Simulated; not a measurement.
## Run report: ZrH2Cl2O2F, molecular dynamics (part 1 of 5)

- system: ZrH2Cl2O2F, multiplicity 2
- method: UHF/def2-SVP

It belongs to a series of runs on one base structure; here: dynamics from the highest image of the converged band. Figures and captions count atoms from 1; the log counts them from 0 in places.

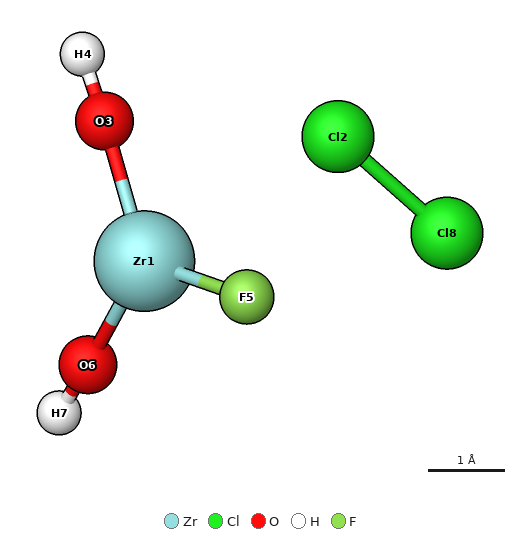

Figure 1. The input geometry (ball-and-stick view, seen at a tilt; atoms are numbered from 1 in the order of the input). Sticks mark near contacts.

### The input
```yaml
crystal:
  periodic: [false, false, false]
  atoms:
    - { symbol: Zr, position_ang: [-0.157006, -0.11302, -0.618985] }
    - { symbol: Cl, position_ang: [1.079553, -0.153055, 3.615329] }
    - { symbol: O, position_ang: [1.772459, -0.299912, -0.634018] }
    - { symbol: H, position_ang: [2.702717, -0.425642, -0.661403] }
    - { symbol: F, position_ang: [-0.946935, 1.658313, -0.718168] }
    - { symbol: O, position_ang: [-1.30385, -1.661661, -0.425369] }
    - { symbol: H, position_ang: [-1.828253, -2.434478, -0.326565] }
    - { symbol: Cl, position_ang: [-0.435486, 0.249154, 4.888376] }
magnetization:
  spin_polarized: true
  initial_magnetization: 1
basis:
  gaussian: { orbitals: def2-SVP }
hamiltonian:
  xc: hf
md:
  timestep: 0.5
  n_steps: 200
  ensemble: nve
  temperature: 300.0
  initial_velocities: maxwell_boltzmann
  seed: 8640
```

Command:
```bash
dft run input.yaml --threads 4 --pin off --max-ram 5120MiB --backend cpu --events-out ev --progress --plain --runs-dir out
```

### What the program printed
```
Engine: dft, aarch64-unknown-linux-gnu
Functional definition: HF
  exchange = exact_x
  correlation = 0
1215 factors; integrals over basis functions are off by at most 6.3e-4 eV
mean field evaluation 1: about -33067.1400 eV, gradient 4.4e1 eV
mean field evaluation 2: about -33067.2673 eV, gradient 4.4e1 eV
mean field evaluation 4: about -33075.5364 eV, gradient 3.0e0 eV
mean field evaluation 8: about -33075.9225 eV, gradient 4.5e-1 eV
mean field evaluation 16: about -33064.9105 eV, gradient 5.5e1 eV
mean field evaluation 32: about -33075.3024 eV, gradient 1.8e0 eV
mean field evaluation 64: about -33064.1068 eV, gradient 4.5e1 eV
mean field -33075.92491912 eV, -1215.5178211105 hartree, gradient 1.7e-5 eV, S^2 0.754153; 0 other end points of the search recorded, 0 dependent functions left out
the calculation of the forces begins
reference -33075.92491912 eV, -1215.5178211105 hartree; 37, 36 occupied and 82, 83 virtual orbitals, 1215 factors
md step     0: t =     0.00 fs  T =   300.0 K  F+E_penalty+E_count = -33075.92491912 eV  E_kin = 0.232668 eV  conserved = -33075.69225112 eV  (160 SCF iters)
these checks for a lower state are left out or cut short: starts, cluster_reference, orbital_swaps, neighbouring_geometries, increment
1215 factors; integrals over basis functions are off by at most 6.3e-4 eV
mean field -33075.92457474 eV, -1215.5178084549 hartree, gradient 1.6e-5 eV, S^2 0.754151; 0 other end points of the search recorded, 0 dependent functions left out
the calculation of the forces begins
reference -33075.92457474 eV, -1215.5178084549 hartree; 37, 36 occupied and 82, 83 virtual orbitals, 1215 factors
md step     1: t =     0.50 fs  T =   299.6 K  F+E_penalty+E_count = -33075.92457474 eV  E_kin = 0.232336 eV  conserved = -33075.69223883 eV  (84 SCF iters)
[... from here on the SCF iterations and repeated set-up lines of each step are left out, up to the last step ...]
md step     2: t =     1.00 fs  T =   298.3 K  F+E_penalty+E_count = -33075.92357651 eV  E_kin = 0.231347 eV  conserved = -33075.69222993 eV  (84 SCF iters)
md step     3: t =     1.50 fs  T =   296.3 K  F+E_penalty+E_count = -33075.92204199 eV  E_kin = 0.229812 eV  conserved = -33075.69223012 eV  (85 SCF iters)
md step     4: t =     2.00 fs  T =   293.6 K  F+E_penalty+E_count = -33075.91997319 eV  E_kin = 0.227735 eV  conserved = -33075.69223867 eV  (79 SCF iters)
md step     5: t =     2.50 fs  T =   290.1 K  F+E_penalty+E_count = -33075.91726615 eV  E_kin = 0.225017 eV  conserved = -33075.69224901 eV  (84 SCF iters)
md step     6: t =     3.00 fs  T =   285.7 K  F+E_penalty+E_count = -33075.91380575 eV  E_kin = 0.221552 eV  conserved = -33075.69225328 eV  (79 SCF iters)
md step     7: t =     3.50 fs  T =   280.2 K  F+E_penalty+E_count = -33075.90957732 eV  E_kin = 0.217330 eV  conserved = -33075.69224760 eV  (79 SCF iters)
md step     8: t =     4.00 fs  T =   274.0 K  F+E_penalty+E_count = -33075.90471776 eV  E_kin = 0.212483 eV  conserved = -33075.69223428 eV  (79 SCF iters)
md step     9: t =     4.50 fs  T =   267.2 K  F+E_penalty+E_count = -33075.89947269 eV  E_kin = 0.207253 eV  conserved = -33075.69222008 eV  (80 SCF iters)
md step    10: t =     5.00 fs  T =   260.3 K  F+E_penalty+E_count = -33075.89408699 eV  E_kin = 0.201875 eV  conserved = -33075.69221201 eV  (83 SCF iters)
md step    11: t =     5.50 fs  T =   253.3 K  F+E_penalty+E_count = -33075.88869364 eV  E_kin = 0.196480 eV  conserved = -33075.69221333 eV  (82 SCF iters)
md step    12: t =     6.00 fs  T =   246.3 K  F+E_penalty+E_count = -33075.88326297 eV  E_kin = 0.191041 eV  conserved = -33075.69222177 eV  (79 SCF iters)
md step    13: t =     6.50 fs  T =   239.1 K  F+E_penalty+E_count = -33075.87764039 eV  E_kin = 0.185410 eV  conserved = -33075.69223071 eV  (78 SCF iters)
md step    14: t =     7.00 fs  T =   231.3 K  F+E_penalty+E_count = -33075.87165345 eV  E_kin = 0.179421 eV  conserved = -33075.69223283 eV  (78 SCF iters)
md step    15: t =     7.50 fs  T =   223.1 K  F+E_penalty+E_count = -33075.86523068 eV  E_kin = 0.173006 eV  conserved = -33075.69222442 eV  (82 SCF iters)
md step    16: t =     8.00 fs  T =   214.4 K  F+E_penalty+E_count = -33075.85846433 eV  E_kin = 0.166256 eV  conserved = -33075.69220797 eV  (82 SCF iters)
md step    17: t =     8.50 fs  T =   205.5 K  F+E_penalty+E_count = -33075.85157717 eV  E_kin = 0.159386 eV  conserved = -33075.69219106 eV  (82 SCF iters)
md step    18: t =     9.00 fs  T =   196.8 K  F+E_penalty+E_count = -33075.84481085 eV  E_kin = 0.152629 eV  conserved = -33075.69218158 eV  (81 SCF iters)
md step    19: t =     9.50 fs  T =   188.4 K  F+E_penalty+E_count = -33075.83830692 eV  E_kin = 0.146124 eV  conserved = -33075.69218256 eV  (79 SCF iters)
md step    20: t =    10.00 fs  T =   180.3 K  F+E_penalty+E_count = -33075.83205952 eV  E_kin = 0.139869 eV  conserved = -33075.69219023 eV  (82 SCF iters)
md step    21: t =    10.50 fs  T =   172.5 K  F+E_penalty+E_count = -33075.82596958 eV  E_kin = 0.133773 eV  conserved = -33075.69219674 eV  (85 SCF iters)
md step    22: t =    11.00 fs  T =   164.7 K  F+E_penalty+E_count = -33075.81995956 eV  E_kin = 0.127764 eV  conserved = -33075.69219562 eV  (82 SCF iters)
md step    23: t =    11.50 fs  T =   157.2 K  F+E_penalty+E_count = -33075.81406796 eV  E_kin = 0.121882 eV  conserved = -33075.69218586 eV  (82 SCF iters)
md step    24: t =    12.00 fs  T =   149.9 K  F+E_penalty+E_count = -33075.80846195 eV  E_kin = 0.116290 eV  conserved = -33075.69217215 eV  (82 SCF iters)
md step    25: t =    12.50 fs  T =   143.4 K  F+E_penalty+E_count = -33075.80336406 eV  E_kin = 0.111202 eV  conserved = -33075.69216165 eV  (82 SCF iters)
md step    26: t =    13.00 fs  T =   137.7 K  F+E_penalty+E_count = -33075.79894128 eV  E_kin = 0.106782 eV  conserved = -33075.69215968 eV  (81 SCF iters)
md step    27: t =    13.50 fs  T =   132.9 K  F+E_penalty+E_count = -33075.79522286 eV  E_kin = 0.103056 eV  conserved = -33075.69216680 eV  (82 SCF iters)
md step    28: t =    14.00 fs  T =   128.8 K  F+E_penalty+E_count = -33075.79209353 eV  E_kin = 0.099915 eV  conserved = -33075.69217838 eV  (83 SCF iters)
md step    29: t =    14.50 fs  T =   125.3 K  F+E_penalty+E_count = -33075.78936732 eV  E_kin = 0.097180 eV  conserved = -33075.69218710 eV  (85 SCF iters)
md step    30: t =    15.00 fs  T =   122.1 K  F+E_penalty+E_count = -33075.78690217 eV  E_kin = 0.094715 eV  conserved = -33075.69218718 eV  (86 SCF iters)
md step    31: t =    15.50 fs  T =   119.3 K  F+E_penalty+E_count = -33075.78469058 eV  E_kin = 0.092513 eV  conserved = -33075.69217794 eV  (87 SCF iters)
md step    32: t =    16.00 fs  T =   117.0 K  F+E_penalty+E_count = -33075.78286972 eV  E_kin = 0.090705 eV  conserved = -33075.69216475 eV  (83 SCF iters)
md step    33: t =    16.50 fs  T =   115.4 K  F+E_penalty+E_count = -33075.78163884 eV  E_kin = 0.089483 eV  conserved = -33075.69215592 eV  (80 SCF iters)
md step    34: t =    17.00 fs  T =   114.7 K  F+E_penalty+E_count = -33075.78113200 eV  E_kin = 0.088975 eV  conserved = -33075.69215732 eV  (81 SCF iters)
md step    35: t =    17.50 fs  T =   115.0 K  F+E_penalty+E_count = -33075.78132793 eV  E_kin = 0.089160 eV  conserved = -33075.69216839 eV  (82 SCF iters)
md step    36: t =    18.00 fs  T =   115.9 K  F+E_penalty+E_count = -33075.78205772 eV  E_kin = 0.089875 eV  conserved = -33075.69218253 eV  (79 SCF iters)
md step    37: t =    18.50 fs  T =   117.2 K  F+E_penalty+E_count = -33075.78310457 eV  E_kin = 0.090913 eV  conserved = -33075.69219165 eV  (82 SCF iters)
md step    38: t =    19.00 fs  T =   118.8 K  F+E_penalty+E_count = -33075.78432733 eV  E_kin = 0.092136 eV  conserved = -33075.69219136 eV  (277 SCF iters)
md step    39: t =    19.50 fs  T =   120.6 K  F+E_penalty+E_count = -33075.78572857 eV  E_kin = 0.093545 eV  conserved = -33075.69218335 eV  (79 SCF iters)
md step    40: t =    20.00 fs  T =   122.8 K  F+E_penalty+E_count = -33075.78742942 eV  E_kin = 0.095255 eV  conserved = -33075.69217394 eV  (79 SCF iters)
md step    41: t =    20.50 fs  T =   125.6 K  F+E_penalty+E_count = -33075.78957341 eV  E_kin = 0.097403 eV  conserved = -33075.69216995 eV  (79 SCF iters)
md step    42: t =    21.00 fs  T =   129.0 K  F+E_penalty+E_count = -33075.79222064 eV  E_kin = 0.100046 eV  conserved = -33075.69217488 eV  (82 SCF iters)
md step    43: t =    21.50 fs  T =   132.9 K  F+E_penalty+E_count = -33075.79529332 eV  E_kin = 0.103106 eV  conserved = -33075.69218700 eV  (87 SCF iters)
md step    44: t =    22.00 fs  T =   137.2 K  F+E_penalty+E_count = -33075.79860240 eV  E_kin = 0.106402 eV  conserved = -33075.69220030 eV  (78 SCF iters)
md step    45: t =    22.50 fs  T =   141.5 K  F+E_penalty+E_count = -33075.80194013 eV  E_kin = 0.109732 eV  conserved = -33075.69220786 eV  (90 SCF iters)
md step    46: t =    23.00 fs  T =   145.7 K  F+E_penalty+E_count = -33075.80518626 eV  E_kin = 0.112980 eV  conserved = -33075.69220601 eV  (79 SCF iters)
md step    47: t =    23.50 fs  T =   149.8 K  F+E_penalty+E_count = -33075.80836378 eV  E_kin = 0.116167 eV  conserved = -33075.69219692 eV  (83 SCF iters)
md step    48: t =    24.00 fs  T =   154.0 K  F+E_penalty+E_count = -33075.81160564 eV  E_kin = 0.119418 eV  conserved = -33075.69218765 eV  (83 SCF iters)
md step    49: t =    24.50 fs  T =   158.4 K  F+E_penalty+E_count = -33075.81504754 eV  E_kin = 0.122862 eV  conserved = -33075.69218575 eV  (98 SCF iters)
md step    50: t =    25.00 fs  T =   163.1 K  F+E_penalty+E_count = -33075.81871455 eV  E_kin = 0.126520 eV  conserved = -33075.69219411 eV  (96 SCF iters)
md step    51: t =    25.50 fs  T =   168.0 K  F+E_penalty+E_count = -33075.82247867 eV  E_kin = 0.130270 eV  conserved = -33075.69220888 eV  (91 SCF iters)
md step    52: t =    26.00 fs  T =   172.6 K  F+E_penalty+E_count = -33075.82611891 eV  E_kin = 0.133897 eV  conserved = -33075.69222195 eV  (93 SCF iters)
md step    53: t =    26.50 fs  T =   176.9 K  F+E_penalty+E_count = -33075.82944467 eV  E_kin = 0.137218 eV  conserved = -33075.69222637 eV  (94 SCF iters)
md step    54: t =    27.00 fs  T =   180.7 K  F+E_penalty+E_count = -33075.83240141 eV  E_kin = 0.140181 eV  conserved = -33075.69222059 eV  (87 SCF iters)
md step    55: t =    27.50 fs  T =   184.2 K  F+E_penalty+E_count = -33075.83509329 eV  E_kin = 0.142884 eV  conserved = -33075.69220894 eV  (86 SCF iters)
md step    56: t =    28.00 fs  T =   187.6 K  F+E_penalty+E_count = -33075.83771406 eV  E_kin = 0.145515 eV  conserved = -33075.69219878 eV  (85 SCF iters)
md step    57: t =    28.50 fs  T =   191.1 K  F+E_penalty+E_count = -33075.84043087 eV  E_kin = 0.148235 eV  conserved = -33075.69219607 eV  (93 SCF iters)
md step    58: t =    29.00 fs  T =   194.8 K  F+E_penalty+E_count = -33075.84328877 eV  E_kin = 0.151086 eV  conserved = -33075.69220231 eV  (86 SCF iters)
md step    59: t =    29.50 fs  T =   198.5 K  F+E_penalty+E_count = -33075.84618621 eV  E_kin = 0.153973 eV  conserved = -33075.69221369 eV  (84 SCF iters)
md step    60: t =    30.00 fs  T =   202.1 K  F+E_penalty+E_count = -33075.84893299 eV  E_kin = 0.156710 eV  conserved = -33075.69222337 eV  (84 SCF iters)
md step    61: t =    30.50 fs  T =   205.2 K  F+E_penalty+E_count = -33075.85135698 eV  E_kin = 0.159132 eV  conserved = -33075.69222542 eV  (85 SCF iters)
md step    62: t =    31.00 fs  T =   207.8 K  F+E_penalty+E_count = -33075.85339813 eV  E_kin = 0.161180 eV  conserved = -33075.69221855 eV  (84 SCF iters)
md step    63: t =    31.50 fs  T =   210.1 K  F+E_penalty+E_count = -33075.85513209 eV  E_kin = 0.162925 eV  conserved = -33075.69220732 eV  (84 SCF iters)
md step    64: t =    32.00 fs  T =   212.1 K  F+E_penalty+E_count = -33075.85670561 eV  E_kin = 0.164506 eV  conserved = -33075.69219953 eV  (84 SCF iters)
md step    65: t =    32.50 fs  T =   214.1 K  F+E_penalty+E_count = -33075.85822362 eV  E_kin = 0.166023 eV  conserved = -33075.69220100 eV  (82 SCF iters)
md step    66: t =    33.00 fs  T =   215.9 K  F+E_penalty+E_count = -33075.85966514 eV  E_kin = 0.167454 eV  conserved = -33075.69221148 eV  (82 SCF iters)
md step    67: t =    33.50 fs  T =   217.5 K  F+E_penalty+E_count = -33075.86088897 eV  E_kin = 0.168664 eV  conserved = -33075.69222464 eV  (83 SCF iters)
md step    68: t =    34.00 fs  T =   218.5 K  F+E_penalty+E_count = -33075.86172803 eV  E_kin = 0.169496 eV  conserved = -33075.69223238 eV  (82 SCF iters)
md step    69: t =    34.50 fs  T =   219.0 K  F+E_penalty+E_count = -33075.86210812 eV  E_kin = 0.169878 eV  conserved = -33075.69223010 eV  (82 SCF iters)
md step    70: t =    35.00 fs  T =   219.1 K  F+E_penalty+E_count = -33075.86211201 eV  E_kin = 0.169893 eV  conserved = -33075.69221936 eV  (82 SCF iters)
md step    71: t =    35.50 fs  T =   218.9 K  F+E_penalty+E_count = -33075.86194866 eV  E_kin = 0.169742 eV  conserved = -33075.69220656 eV  (81 SCF iters)
md step    72: t =    36.00 fs  T =   218.7 K  F+E_penalty+E_count = -33075.86184829 eV  E_kin = 0.169649 eV  conserved = -33075.69219915 eV  (83 SCF iters)
md step    73: t =    36.50 fs  T =   218.9 K  F+E_penalty+E_count = -33075.86194401 eV  E_kin = 0.169743 eV  conserved = -33075.69220091 eV  (82 SCF iters)
md step    74: t =    37.00 fs  T =   219.2 K  F+E_penalty+E_count = -33075.86220673 eV  E_kin = 0.169996 eV  conserved = -33075.69221069 eV  (81 SCF iters)
md step    75: t =    37.50 fs  T =   219.5 K  F+E_penalty+E_count = -33075.86246431 eV  E_kin = 0.170242 eV  conserved = -33075.69222262 eV  (82 SCF iters)
md step    76: t =    38.00 fs  T =   219.5 K  F+E_penalty+E_count = -33075.86249579 eV  E_kin = 0.170266 eV  conserved = -33075.69222943 eV  (81 SCF iters)
md step    77: t =    38.50 fs  T =   219.1 K  F+E_penalty+E_count = -33075.86214876 eV  E_kin = 0.169922 eV  conserved = -33075.69222685 eV  (83 SCF iters)
md step    78: t =    39.00 fs  T =   218.2 K  F+E_penalty+E_count = -33075.86141298 eV  E_kin = 0.169197 eV  conserved = -33075.69221618 eV  (82 SCF iters)
md step    79: t =    39.50 fs  T =   216.9 K  F+E_penalty+E_count = -33075.86040675 eV  E_kin = 0.168203 eV  conserved = -33075.69220416 eV  (83 SCF iters)
md step    80: t =    40.00 fs  T =   215.4 K  F+E_penalty+E_count = -33075.85928269 eV  E_kin = 0.167084 eV  conserved = -33075.69219849 eV  (82 SCF iters)
md step    81: t =    40.50 fs  T =   213.9 K  F+E_penalty+E_count = -33075.85811666 eV  E_kin = 0.165914 eV  conserved = -33075.69220263 eV  (84 SCF iters)
md step    82: t =    41.00 fs  T =   212.3 K  F+E_penalty+E_count = -33075.85685697 eV  E_kin = 0.164644 eV  conserved = -33075.69221332 eV  (83 SCF iters)
md step    83: t =    41.50 fs  T =   210.4 K  F+E_penalty+E_count = -33075.85537084 eV  E_kin = 0.163148 eV  conserved = -33075.69222306 eV  (83 SCF iters)
md step    84: t =    42.00 fs  T =   208.0 K  F+E_penalty+E_count = -33075.85355377 eV  E_kin = 0.161329 eV  conserved = -33075.69222499 eV  (83 SCF iters)
md step    85: t =    42.50 fs  T =   205.3 K  F+E_penalty+E_count = -33075.85142544 eV  E_kin = 0.159208 eV  conserved = -33075.69221749 eV  (83 SCF iters)
md step    86: t =    43.00 fs  T =   202.4 K  F+E_penalty+E_count = -33075.84914648 eV  E_kin = 0.156942 eV  conserved = -33075.69220484 eV  (82 SCF iters)
md step    87: t =    43.50 fs  T =   199.5 K  F+E_penalty+E_count = -33075.84694623 eV  E_kin = 0.154752 eV  conserved = -33075.69219429 eV  (82 SCF iters)
md step    88: t =    44.00 fs  T =   197.0 K  F+E_penalty+E_count = -33075.84500631 eV  E_kin = 0.152815 eV  conserved = -33075.69219174 eV  (81 SCF iters)
md step    89: t =    44.50 fs  T =   194.9 K  F+E_penalty+E_count = -33075.84336745 eV  E_kin = 0.151169 eV  conserved = -33075.69219840 eV  (81 SCF iters)
md step    90: t =    45.00 fs  T =   193.0 K  F+E_penalty+E_count = -33075.84191112 eV  E_kin = 0.149701 eV  conserved = -33075.69221015 eV  (81 SCF iters)
md step    91: t =    45.50 fs  T =   191.1 K  F+E_penalty+E_count = -33075.84042636 eV  E_kin = 0.148207 eV  conserved = -33075.69221945 eV  (77 SCF iters)
md step    92: t =    46.00 fs  T =   188.9 K  F+E_penalty+E_count = -33075.83872834 eV  E_kin = 0.146508 eV  conserved = -33075.69222017 eV  (79 SCF iters)
md step    93: t =    46.50 fs  T =   186.4 K  F+E_penalty+E_count = -33075.83676180 eV  E_kin = 0.144551 eV  conserved = -33075.69221105 eV  (81 SCF iters)
md step    94: t =    47.00 fs  T =   183.7 K  F+E_penalty+E_count = -33075.83462965 eV  E_kin = 0.142433 eV  conserved = -33075.69219659 eV  (81 SCF iters)
md step    95: t =    47.50 fs  T =   181.0 K  F+E_penalty+E_count = -33075.83252713 eV  E_kin = 0.140342 eV  conserved = -33075.69218482 eV  (81 SCF iters)
md step    96: t =    48.00 fs  T =   178.5 K  F+E_penalty+E_count = -33075.83062039 eV  E_kin = 0.138438 eV  conserved = -33075.69218229 eV  (81 SCF iters)
md step    97: t =    48.50 fs  T =   176.3 K  F+E_penalty+E_count = -33075.82894888 eV  E_kin = 0.136760 eV  conserved = -33075.69218933 eV  (80 SCF iters)
md step    98: t =    49.00 fs  T =   174.3 K  F+E_penalty+E_count = -33075.82741846 eV  E_kin = 0.135218 eV  conserved = -33075.69220004 eV  (79 SCF iters)
md step    99: t =    49.50 fs  T =   172.4 K  F+E_penalty+E_count = -33075.82588686 eV  E_kin = 0.133680 eV  conserved = -33075.69220641 eV  (80 SCF iters)
md step   100: t =    50.00 fs  T =   170.3 K  F+E_penalty+E_count = -33075.82428013 eV  E_kin = 0.132076 eV  conserved = -33075.69220392 eV  (80 SCF iters)
md step   101: t =    50.50 fs  T =   168.2 K  F+E_penalty+E_count = -33075.82265908 eV  E_kin = 0.130465 eV  conserved = -33075.69219386 eV  (80 SCF iters)
md step   102: t =    51.00 fs  T =   166.3 K  F+E_penalty+E_count = -33075.82119569 eV  E_kin = 0.129013 eV  conserved = -33075.69218235 eV  (80 SCF iters)
md step   103: t =    51.50 fs  T =   164.9 K  F+E_penalty+E_count = -33075.82007735 eV  E_kin = 0.127901 eV  conserved = -33075.69217633 eV  (81 SCF iters)
md step   104: t =    52.00 fs  T =   164.0 K  F+E_penalty+E_count = -33075.81939929 eV  E_kin = 0.127220 eV  conserved = -33075.69217949 eV  (80 SCF iters)
md step   105: t =    52.50 fs  T =   163.6 K  F+E_penalty+E_count = -33075.81910803 eV  E_kin = 0.126918 eV  conserved = -33075.69219006 eV  (205 SCF iters)
md step   106: t =    53.00 fs  T =   163.5 K  F+E_penalty+E_count = -33075.81902842 eV  E_kin = 0.126826 eV  conserved = -33075.69220231 eV  (83 SCF iters)
md step   107: t =    53.50 fs  T =   163.4 K  F+E_penalty+E_count = -33075.81895868 eV  E_kin = 0.126750 eV  conserved = -33075.69220887 eV  (80 SCF iters)
md step   108: t =    54.00 fs  T =   163.2 K  F+E_penalty+E_count = -33075.81878433 eV  E_kin = 0.126579 eV  conserved = -33075.69220571 eV  (82 SCF iters)
md step   109: t =    54.50 fs  T =   162.9 K  F+E_penalty+E_count = -33075.81854204 eV  E_kin = 0.126347 eV  conserved = -33075.69219466 eV  (80 SCF iters)
md step   110: t =    55.00 fs  T =   162.7 K  F+E_penalty+E_count = -33075.81839229 eV  E_kin = 0.126210 eV  conserved = -33075.69218277 eV  (81 SCF iters)
md step   111: t =    55.50 fs  T =   162.9 K  F+E_penalty+E_count = -33075.81851216 eV  E_kin = 0.126334 eV  conserved = -33075.69217798 eV  (80 SCF iters)
md step   112: t =    56.00 fs  T =   163.5 K  F+E_penalty+E_count = -33075.81897483 eV  E_kin = 0.126791 eV  conserved = -33075.69218373 eV  (83 SCF iters)
```

Run time: the run behind this (8 atoms in its input) took 6.3 min of wall time on 4 threads of Arm Neoverse V1, with a peak memory of 0.54 GiB. The host was shared with other jobs. The program was a development build.
